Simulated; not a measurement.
# Bands of TiS₂ along high-symmetry lines

A single layer of TiS₂ with a hexagonal cell, 3.0 Å from its lowest to its highest nuclei; a = 3.342 Å in the plane. The plot shows bands calculated with the PBE functional (a plane-wave cutoff of 420 eV and 12 × 12 × 1 k-points). Dots are the computed points. Zero is the top of the valence band.

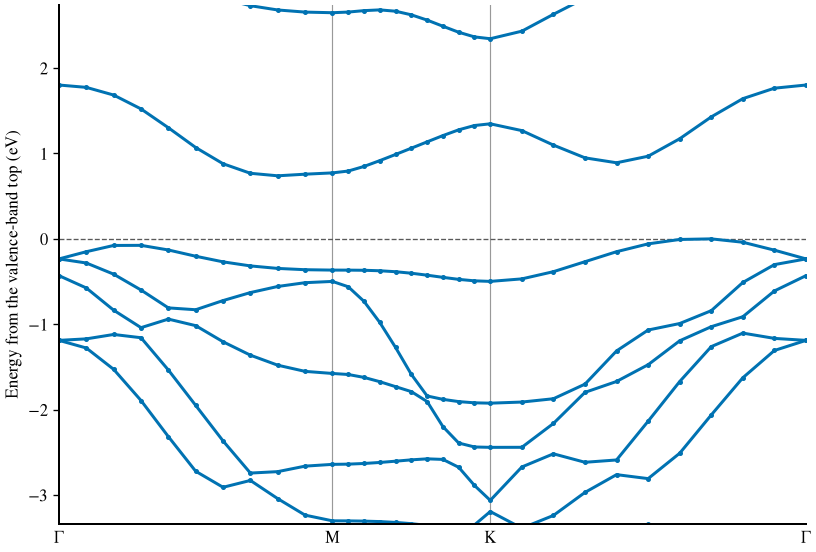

Along this path the valence-band top lies between Γ and K (about 30 % of the way from Γ) and the conduction-band bottom between M and Γ (about 20 % of the way from M). That makes an indirect gap of 0.74 eV. Vertical transitions start at 1.03 eV, between K and Γ (about 50 % of the way from K). Gaps from PBE tend to fall short of measured ones, often by a third or more.

| point | highest filled (eV) | lowest empty (eV) | difference (eV) |
| --- | --- | --- | --- |
| Γ | −0.23 | 1.80 | 2.04 |
| M | −0.37 | 0.77 | 1.14 |
| K | −0.50 | 1.35 | 1.85 |

Measured cost: 15 s on 4 threads of Arm Neoverse V1, shared host (SCF and bands, PBE, TiS2, 3 atoms, k-mesh 12×12×1, cutoff 420 eV).
